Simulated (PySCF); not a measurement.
# CBrF₃: NMR shieldings, spin-spin couplings, relativistic core levels

Wanted: NMR shieldings, spin-spin couplings, relativistic core levels for CBrF₃ (`FC(F)(F)Br`).

Programs: PySCF 2.14.0, with routines of our own; each step states its level. All values are computed. Atoms count from 0.

## Step 1: The system as given

5 atoms, charge 0, multiplicity 1; geometry from: GFN2-xTB.

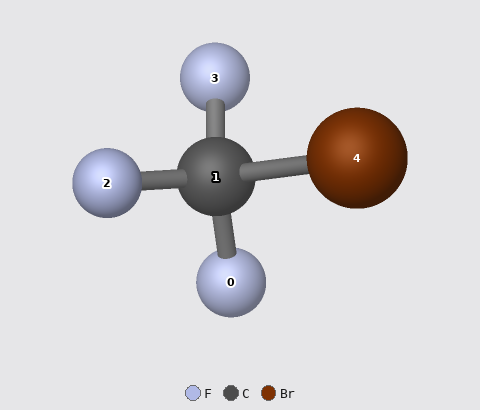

The starting geometry (fluorine light blue, carbon dark grey, bromine brown).

## Step 2: Geometry optimisation at PBE0-D3(BJ)/def2-SVP

The job: settings as JSON, then the geometry in Å.

```
{"job": {"xc": "PBE0", "basis": "def2-SVP", "d3": "d3bj", "grid": 1, "maxiter": 30, "shake": 0.01, "kind": "geom"}, "charge": 0, "multiplicity": 1}
F     -0.561530    -0.633340    -1.070470
C     -0.120240     0.000580    -0.006800
F     -0.621190    -0.584860     1.062310
F     -0.483790     1.262970    -0.026490
Br     1.820320    -0.079320     0.003560
```

Command:

```sh
$ OMP_NUM_THREADS=1 python heavy_run.py task.json out
```

The driver reads the jobs from task.json and runs them one after another.

Standard output:

```text
step   0  E = -2910.59875312  max force = 0.010339
step   1  E = -2910.59914022  max force = 0.003697
step   2  E = -2910.59920332  max force = 0.001086
step   3  E = -2910.59921016  max force = 0.000270
optimisation converged
```

It took 11 s on 1 thread of Arm Neoverse V1, shared host; peak memory 0.36 GiB.

The steps of the relaxation:

```csv
step,energy from step 0 (eV),largest force component (eV/Å)
0,0.0000,0.5317
1,-0.0105,0.1901
2,-0.0123,0.0558
3,-0.0124,0.0139
```

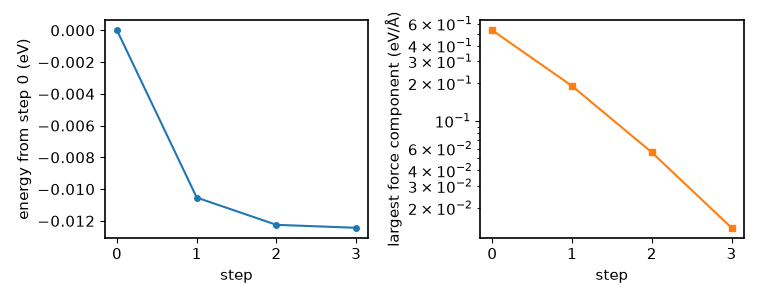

Energy and largest force along the relaxation.

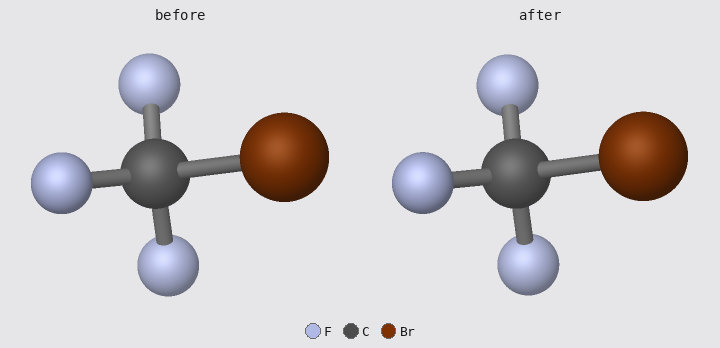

The geometry before (left) and after (right).

Distances of close pairs at the start and the end, largest changes first:

```csv
bond,before (Å),after (Å),change (Å)
C1–Br4,1.942,1.932,-0.011
C1–F3,1.314,1.317,+0.004
F0–C1,1.315,1.318,+0.003
C1–F2,1.318,1.318,-0.000
```

The next job starts from the end point, and lists it.

```csv
at the end point,value
point group (found at 0.08 Å tolerance),C3v
"rotational constants (GHz, main isotopes)","5.784, 2.097, 2.096"
dipole moment (D),0.29
```

## Step 3: NMR shieldings: PBE0/pcJ-2 Br:dyall-v3z (triple-zeta basis), spin–orbit

The job: settings as JSON, then the geometry in Å.

```
{"job": {"kind": "hnmr", "xc": "PBE0", "basis": {"default": "pcJ-2", "Br": "dyall-v3z"}, "rel": "so"}, "charge": 0, "multiplicity": 1}
F     -0.567389    -0.617447    -1.080824
C     -0.109179    -0.001796    -0.009636
F     -0.600859    -0.588925     1.062569
F     -0.509596     1.253096    -0.031945
Br     1.820592    -0.078899     0.021946
```

Level: PBE0/pcJ-2 Br:dyall-v3z GIAO NMR shielding, X2C with spin-orbit coupling, screened-nuclear two-electron part, Gaussian nuclei, gas phase.

Standard output:

```text
spin-free SCF
coarse grid: 28416 points
cycle   1  E = -2943.6518934937  dE =  8.304e-01  |g| = 9.708e-01  |ddm| = 1.659e+00
cycle   2  E = -2943.4216146065  dE =  2.303e-01  |g| = 1.579e+00  |ddm| = 9.055e-01
cycle   3  E = -2943.8057231410  dE = -3.841e-01  |g| = 5.702e-02  |ddm| = 5.698e-01
cycle   4  E = -2943.8058739411  dE = -1.508e-04  |g| = 4.179e-02  |ddm| = 4.341e-02
cycle   5  E = -2943.8061071602  dE = -2.332e-04  |g| = 8.203e-03  |ddm| = 2.389e-02
cycle   6  E = -2943.8061181348  dE = -1.097e-05  |g| = 8.131e-04  |ddm| = 4.826e-03
cycle   7  E = -2943.8061182450  dE = -1.102e-07  |g| = 1.619e-04  |ddm| = 5.426e-04
final grid: 59096 points
cycle   8  E = -2943.8060390093  dE = -6.908e-07  |g| = 4.404e-03  |ddm| = 4.560e-04
cycle   9  E = -2943.8060390074  dE =  1.887e-09  |g| = 2.109e-04  |ddm| = 1.275e-04
cycle  10  E = -2943.8060390024  dE =  5.059e-09  |g| = 2.865e-04  |ddm| = 1.535e-04
cycle  11  E = -2943.8060390132  dE = -1.080e-08  |g| = 1.817e-05  |ddm| = 9.024e-05
cycle  12  E = -2943.8060390132  dE = -6.412e-11  |g| = 2.611e-06  |ddm| = 1.031e-05
converged SCF energy = -2943.8060390132
two-component SCF
cycle   1  E = -2943.7382856467  dE = -2.944e+03  |FDS-SDF| = 2.628e+01
cycle   2  E = -2943.8854828910  dE = -1.472e-01  |FDS-SDF| = 9.689e-02
cycle   3  E = -2943.8856272445  dE = -1.444e-04  |FDS-SDF| = 4.389e-03
cycle   4  E = -2943.8856399869  dE = -1.274e-05  |FDS-SDF| = 2.082e-03
cycle   5  E = -2943.8856418486  dE = -1.862e-06  |FDS-SDF| = 1.146e-03
cycle   6  E = -2943.8856426360  dE = -7.874e-07  |FDS-SDF| = 1.809e-04
cycle   7  E = -2943.8856426593  dE = -2.337e-08  |FDS-SDF| = 9.803e-05
cycle   8  E = -2943.8856426616  dE = -2.232e-09  |FDS-SDF| = 1.081e-05
converged, E = -2943.8856426616

Field gradients (au) and densities at the nuclei (bohr^-3)
atom        Vxx        Vyy        Vzz        centre      nuclear mean
  0 F     -1.4115    -1.4378     2.8494        452.801        452.779
  1 C      0.0638     0.0641    -0.1278        126.481        126.476
  2 F     -1.4111    -1.4379     2.8490        452.800        452.779
  3 F     -1.4118    -1.4365     2.8484        452.800        452.779
  4 Br    -4.3225    -4.3239     8.6465      44134.575      43495.049
without picture change
  4 Br                           8.9577                     78479.904

Core orbital energies (eV)
atom   shell        mean    spread
  4 Br 1s       -13365.644   0.000
  4 Br 2s        -1754.929   0.000
  4 Br 3s         -247.924   0.000
  4 Br 4s          -23.193   0.000
  4 Br 2p1/2     -1578.589   0.000
  4 Br 2p3/2     -1531.178   0.072
  4 Br 3p1/2      -186.220   0.000
  4 Br 3p3/2      -179.268   0.221
  4 Br 3d3/2       -72.293   0.251
  4 Br 3d5/2       -71.200   0.337

Shielding tensors (ppm)
atom      isotropic    diamagn.    paramagn.     s11        s22        s33       span
  0 F       201.19      466.93     -265.74     146.87     149.39     307.32     160.44
  1 C        64.17      235.52     -171.35      55.29      68.56      68.65      13.36
  2 F       201.18      466.98     -265.80     146.90     149.44     307.21     160.31
  3 F       201.32      466.98     -265.65     147.09     149.65     307.23     160.14
  4 Br     2034.15     2982.87     -948.72    1432.89    1433.60    3235.94    1803.05
```

Wall time 3.2 min (1 thread of Arm Neoverse V1, shared host); peak memory 1.6 GiB.

From this job:

```csv
quantity,value
energy from spin-orbit coupling,-0.0796 Eh
```

## Step 4: Spin-spin couplings: PBE0/pcJ-2 Br:dyall-v3z (triple-zeta basis), spin–orbit

The job: settings as JSON, then the geometry in Å.

```
{"job": {"kind": "hj", "xc": "PBE0", "basis": {"default": "pcJ-2", "Br": "dyall-v3z"}, "rel": "so", "atoms": [4]}, "charge": 0, "multiplicity": 1}
F     -0.567389    -0.617447    -1.080824
C     -0.109179    -0.001796    -0.009636
F     -0.600859    -0.588925     1.062569
F     -0.509596     1.253096    -0.031945
Br     1.820592    -0.078899     0.021946
```

With the program's defaults for keys left out, this is: PBE0/pcJ-2 Br:dyall-v3z indirect spin-spin coupling, X2C with spin-orbit coupling, screened-nuclear two-electron part, Gaussian nuclei, gas phase.

Standard output:

```text
spin-free SCF
coarse grid: 28416 points
cycle   1  E = -2943.6518934937  dE =  8.304e-01  |g| = 9.708e-01  |ddm| = 1.659e+00
cycle   2  E = -2943.4216146065  dE =  2.303e-01  |g| = 1.579e+00  |ddm| = 9.055e-01
cycle   3  E = -2943.8057231410  dE = -3.841e-01  |g| = 5.702e-02  |ddm| = 5.698e-01
cycle   4  E = -2943.8058739411  dE = -1.508e-04  |g| = 4.179e-02  |ddm| = 4.341e-02
cycle   5  E = -2943.8061071602  dE = -2.332e-04  |g| = 8.203e-03  |ddm| = 2.389e-02
cycle   6  E = -2943.8061181348  dE = -1.097e-05  |g| = 8.131e-04  |ddm| = 4.826e-03
cycle   7  E = -2943.8061182450  dE = -1.102e-07  |g| = 1.619e-04  |ddm| = 5.426e-04
final grid: 59096 points
cycle   8  E = -2943.8060390093  dE = -6.908e-07  |g| = 4.404e-03  |ddm| = 4.560e-04
cycle   9  E = -2943.8060390074  dE =  1.887e-09  |g| = 2.109e-04  |ddm| = 1.275e-04
cycle  10  E = -2943.8060390024  dE =  5.059e-09  |g| = 2.865e-04  |ddm| = 1.535e-04
cycle  11  E = -2943.8060390132  dE = -1.080e-08  |g| = 1.817e-05  |ddm| = 9.024e-05
cycle  12  E = -2943.8060390132  dE = -6.412e-11  |g| = 2.611e-06  |ddm| = 1.031e-05
converged SCF energy = -2943.8060390132
two-component SCF
cycle   1  E = -2943.7382856467  dE = -2.944e+03  |FDS-SDF| = 2.628e+01
cycle   2  E = -2943.8854828910  dE = -1.472e-01  |FDS-SDF| = 9.689e-02
cycle   3  E = -2943.8856272445  dE = -1.444e-04  |FDS-SDF| = 4.389e-03
cycle   4  E = -2943.8856399869  dE = -1.274e-05  |FDS-SDF| = 2.082e-03
cycle   5  E = -2943.8856418486  dE = -1.862e-06  |FDS-SDF| = 1.146e-03
cycle   6  E = -2943.8856426360  dE = -7.874e-07  |FDS-SDF| = 1.809e-04
cycle   7  E = -2943.8856426593  dE = -2.337e-08  |FDS-SDF| = 9.803e-05
cycle   8  E = -2943.8856426616  dE = -2.232e-09  |FDS-SDF| = 1.081e-05
converged, E = -2943.8856426616

Indirect spin-spin couplings
  i        j     bonds      J/Hz   K/1e19 T2/J   anisotropy/Hz
  4  79Br   0  19F    2      -97.76      -34.39       518.5
  4  79Br   1  13C    1     -261.95     -344.89       307.1
  4  79Br   2  19F    2      -97.57      -34.32       518.4
  4  79Br   3  19F    2      -98.28      -34.57       519.0
```

Run time: 2.5 min. Hardware: 1 thread of Arm Neoverse V1, shared host; peak memory 1.3 GiB.

Key values:

```csv
quantity,value
energy from spin-orbit coupling,-0.0796 Eh
```

## Step 5: Relativistic core levels: PBE0/pcJ-2 Br:dyall-v3z (triple-zeta basis), spin–orbit

The job: settings as JSON, then the geometry in Å.

```
{"job": {"kind": "hxps", "xc": "PBE0", "basis": {"default": "pcJ-2", "Br": "dyall-v3z"}, "rel": "so", "holes": [[4, "3d"]]}, "charge": 0, "multiplicity": 1}
F     -0.567389    -0.617447    -1.080824
C     -0.109179    -0.001796    -0.009636
F     -0.600859    -0.588925     1.062569
F     -0.509596     1.253096    -0.031945
Br     1.820592    -0.078899     0.021946
```

Method: PBE0/pcJ-2 Br:dyall-v3z core ionisation, delta-SCF with one localised hole, X2C with spin-orbit coupling, screened-nuclear two-electron part, Gaussian nuclei, gas phase.

Standard output:

```text
spin-free SCF
coarse grid: 28416 points
cycle   1  E = -2943.6518934937  dE =  8.304e-01  |g| = 9.708e-01  |ddm| = 1.659e+00
cycle   2  E = -2943.4216146065  dE =  2.303e-01  |g| = 1.579e+00  |ddm| = 9.055e-01
cycle   3  E = -2943.8057231410  dE = -3.841e-01  |g| = 5.702e-02  |ddm| = 5.698e-01
cycle   4  E = -2943.8058739411  dE = -1.508e-04  |g| = 4.179e-02  |ddm| = 4.341e-02
cycle   5  E = -2943.8061071602  dE = -2.332e-04  |g| = 8.203e-03  |ddm| = 2.389e-02
cycle   6  E = -2943.8061181348  dE = -1.097e-05  |g| = 8.131e-04  |ddm| = 4.826e-03
cycle   7  E = -2943.8061182450  dE = -1.102e-07  |g| = 1.619e-04  |ddm| = 5.426e-04
final grid: 59096 points
cycle   8  E = -2943.8060390093  dE = -6.908e-07  |g| = 4.404e-03  |ddm| = 4.560e-04
cycle   9  E = -2943.8060390074  dE =  1.887e-09  |g| = 2.109e-04  |ddm| = 1.275e-04
cycle  10  E = -2943.8060390024  dE =  5.059e-09  |g| = 2.865e-04  |ddm| = 1.535e-04
cycle  11  E = -2943.8060390132  dE = -1.080e-08  |g| = 1.817e-05  |ddm| = 9.024e-05
cycle  12  E = -2943.8060390132  dE = -6.412e-11  |g| = 2.611e-06  |ddm| = 1.031e-05
converged SCF energy = -2943.8060390132
two-component SCF
cycle   1  E = -2943.7382856467  dE = -2.944e+03  |FDS-SDF| = 2.628e+01
cycle   2  E = -2943.8854828910  dE = -1.472e-01  |FDS-SDF| = 9.689e-02
cycle   3  E = -2943.8856272445  dE = -1.444e-04  |FDS-SDF| = 4.389e-03
cycle   4  E = -2943.8856399869  dE = -1.274e-05  |FDS-SDF| = 2.082e-03
cycle   5  E = -2943.8856418486  dE = -1.862e-06  |FDS-SDF| = 1.146e-03
cycle   6  E = -2943.8856426360  dE = -7.874e-07  |FDS-SDF| = 1.809e-04
cycle   7  E = -2943.8856426593  dE = -2.337e-08  |FDS-SDF| = 9.803e-05
cycle   8  E = -2943.8856426616  dE = -2.232e-09  |FDS-SDF| = 1.081e-05
converged, E = -2943.8856426616

Field gradients (au) and densities at the nuclei (bohr^-3)
atom        Vxx        Vyy        Vzz        centre      nuclear mean
  0 F     -1.4115    -1.4378     2.8494        452.801        452.779
  1 C      0.0638     0.0641    -0.1278        126.481        126.476
  2 F     -1.4111    -1.4379     2.8490        452.800        452.779
  3 F     -1.4118    -1.4365     2.8484        452.800        452.779
  4 Br    -4.3225    -4.3239     8.6465      44134.575      43495.049
without picture change
  4 Br                           8.9577                     78479.904

Core orbital energies (eV)
atom   shell        mean    spread
  4 Br 1s       -13365.644   0.000
  4 Br 2s        -1754.929   0.000
  4 Br 3s         -247.924   0.000
  4 Br 4s          -23.193   0.000
  4 Br 2p1/2     -1578.589   0.000
  4 Br 2p3/2     -1531.178   0.072
  4 Br 3p1/2      -186.220   0.000
  4 Br 3p3/2      -179.268   0.221
  4 Br 3d3/2       -72.293   0.251
  4 Br 3d5/2       -71.200   0.337

hole in 3d5/2 of atom 4
cycle   1  E = -2940.6949589802  dE = -2.941e+03  |FDS-SDF| = 2.203e+00
cycle   2  E = -2940.8079183942  dE = -1.130e-01  |FDS-SDF| = 2.202e+00
cycle   3  E = -2941.0507158754  dE = -2.428e-01  |FDS-SDF| = 1.609e-01
cycle   4  E = -2941.0526509385  dE = -1.935e-03  |FDS-SDF| = 8.567e-02
cycle   5  E = -2941.0535554734  dE = -9.045e-04  |FDS-SDF| = 1.563e-02
cycle   6  E = -2941.0535917573  dE = -3.628e-05  |FDS-SDF| = 3.858e-03
cycle   7  E = -2941.0535948322  dE = -3.075e-06  |FDS-SDF| = 8.874e-04
cycle   8  E = -2941.0535951181  dE = -2.859e-07  |FDS-SDF| = 2.262e-04
cycle   9  E = -2941.0535951809  dE = -6.285e-08  |FDS-SDF| = 6.971e-05
converged, E = -2941.0535951809

Core binding energies (eV)
atom   line    delta-SCF   -orbital   splitting
  4 Br 3d5/2      76.989      71.20     1.093
```

It took 1.8 min on 1 thread of Arm Neoverse V1, shared host; peak memory 1.5 GiB.

From this job:

```csv
quantity,value
energy from spin-orbit coupling,-0.0796 Eh
```

## Step 6: Results

```
                                                                                         quantity                                                  value
                                                                                      point group                                                    C3v
                                                             rotational constants (main isotopes)                                   5.78, 2.10, 2.10 GHz
energy from spin-orbit coupling (step 3, PBE0/pcJ-2 Br:dyall-v3z (triple-zeta basis), spin–orbit)                                             -0.0796 Eh
                     shieldings (step 3, PBE0/pcJ-2 Br:dyall-v3z (triple-zeta basis), spin–orbit)  F0 201.2, C1 64.2, F2 201.2, F3 201.3, Br4 2034.1 ppm
energy from spin-orbit coupling (step 4, PBE0/pcJ-2 Br:dyall-v3z (triple-zeta basis), spin–orbit)                                             -0.0796 Eh
       largest reduced coupling (step 4, PBE0/pcJ-2 Br:dyall-v3z (triple-zeta basis), spin–orbit)              Br4–C1: J = -261.9 Hz, K = -345·10¹⁹ T²/J
       Br4 3d5/2 binding energy (step 5, PBE0/pcJ-2 Br:dyall-v3z (triple-zeta basis), spin–orbit)                                 77.0 eV, 3d3/2 78.1 eV
energy from spin-orbit coupling (step 5, PBE0/pcJ-2 Br:dyall-v3z (triple-zeta basis), spin–orbit)                                             -0.0796 Eh
```

What this shows: Over 3 steps the energy fell by 0.012 eV; of the close pairs, C1–Br4 changed most, 1.942 to 1.932 Å. In step 3, Br4 has the widest tensor, 1803 ppm.
